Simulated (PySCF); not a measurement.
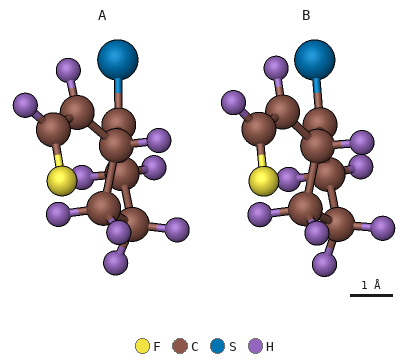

Two geometries of C₇H₉FS, drawn at one scale. One is the start of a relaxation, the other its converged end. A ball-and-stick model, seen from a free direction.

These are results of PBE0-D3(BJ)/def2-SVP geometry optimisation, gas phase in PySCF, not measurements. 

Which of the two is the end point?

Structure B is the relaxed one. The start comes from GFN2-xTB. After 9 geometry steps the energy has fallen by 5.87 kJ/mol. The S atom moves most after the best rigid fit: 0.18 Å. By element the largest moves are S 0.18 Å, H 0.15 Å, C 0.07 Å, F 0.05 Å. Among the contacts that change: C–C 1.493 → 1.508 Å, C–H 1.080 → 1.094 Å, C–C 1.506 → 1.520 Å, C–H 1.101 → 1.113 Å. Bond angles that change, for instance: C–C–H 106.1° → 102.6°, C–C–C 116.4° → 119.2°, C–C–H 108.8° → 106.7°.

Run time: the PBE0-D3(BJ)/def2-SVP geometry optimisation behind this (18 atoms in its input) took 6.5 min of wall time on one thread (processor not recorded).
